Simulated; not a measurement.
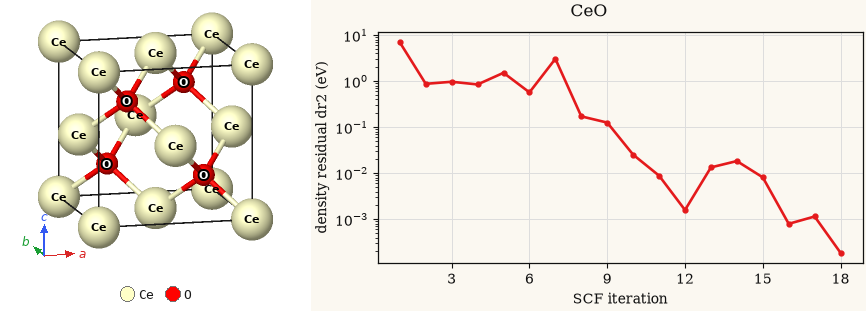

Beside the plot: the structure in its conventional cell.

The plot shows the SCF iterations of a calculation: density residual dr2.

CeO (2 atoms in the cell), run with an electronic-structure code.

```
crystal:
  lattice:
    - [0.0, 2.8115708345, 2.8115708345]
    - [2.8115708345, 0.0, 2.8115708345]
    - [2.8115708345, 2.8115708345, 0.0]
  atoms:
    - { symbol: Ce, position: [0.0, 0.0, 0.0], spin: 1.0, spin_axis: [0, 0, 1] }
    - { symbol: O, position: [0.25, 0.25, 0.25] }
basis:
  ecutwfc: 420
  ecutrho_ratio: 4
kpoints:
  mp_grid: { grid: [10, 10, 10] }
hamiltonian:
  xc: pbe
  hubbard: { sites: [{ species: Ce, l: f, u_eff: 6.0 }], double_counting: amf }
  pseudopotentials: { kind: paw_fr }
scf:
  occupations: { method: gaussian, width: 0.05 }
output:
  forces: true
  stress: true
  write_density: true
  write_potential: true
  elf: true
  volumetric_format: npy
magnetization:
  noncollinear: true
  spin_orbit: true
```

Run as:
```bash
dft run input.yaml --threads 2 --pin off --max-ram 2662MiB --backend cpu --events-out ev --progress --plain --runs-dir out
```

Question: Did the calculation converge?

Answer: It was still iterating, at step 18, when the time limit ended it. The residual goes from 7 at the first step to 1.9 × 10⁻⁴ at the last. The program keeps the magnetisation out of the quasi-Newton mixer until iteration 11 and then restarts the mixer with it. From the first spectrum the program read the system as a metal and chose the Kerker preconditioner.

Time and hardware: the run behind this (2 atoms in its input) was stopped at its time limit after 68 s of wall time on 2 threads of Arm Neoverse V1, with a peak memory of 0.92 GiB. The host was shared with other jobs. The program was a development build.
